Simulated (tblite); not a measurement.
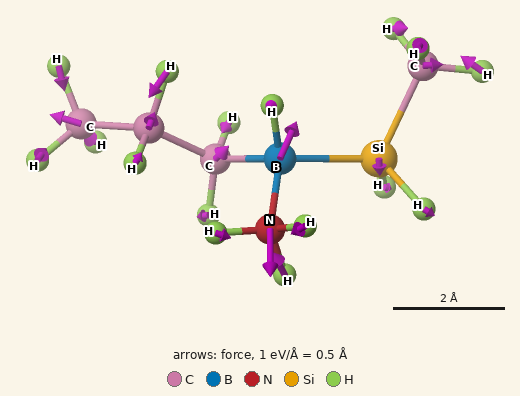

Starting geometry of C₄H₁₆BNSi with the computed forces as purple arrows. The picture is a ball-and-stick view, seen at a tilt.

Computed with GFN2-xTB geometry optimisation, gas phase (tblite 0.8.0). 

> Is this structure relaxed? If not, where do the atoms go?

It isn't relaxed: the largest force vector, on the N atom, is 1.97 eV/Å. The final displacements have little in common with the starting forces (cosine between the two patterns 0.28). An H atom moves most after the best rigid fit: 1.53 Å. By element the largest moves are H 1.53 Å, C 0.40 Å, B 0.25 Å, N 0.20 Å, Si 0.15 Å. Some distances before and after: B–N 1.537 → 1.662 Å, B–Si 1.932 → 1.985 Å, C–Si 1.866 → 1.904 Å, H–N 1.049 → 1.015 Å. Among the angles between lasting bonds that change: C–C–B 103.2° → 115.4°, C–C–H 114.5° → 107.9°, N–B–H 110.0° → 103.8°. Among other motions, groups turn about C–C by about 55°. Over 178 geometry steps the energy falls by 0.812 eV.

The GFN2-xTB geometry optimisation behind this (23 atoms in its input) needed 2.4 s (wall time) on one thread of Arm Neoverse N1, with a peak memory of 0.18 GiB. The host was shared, so the time is rough.
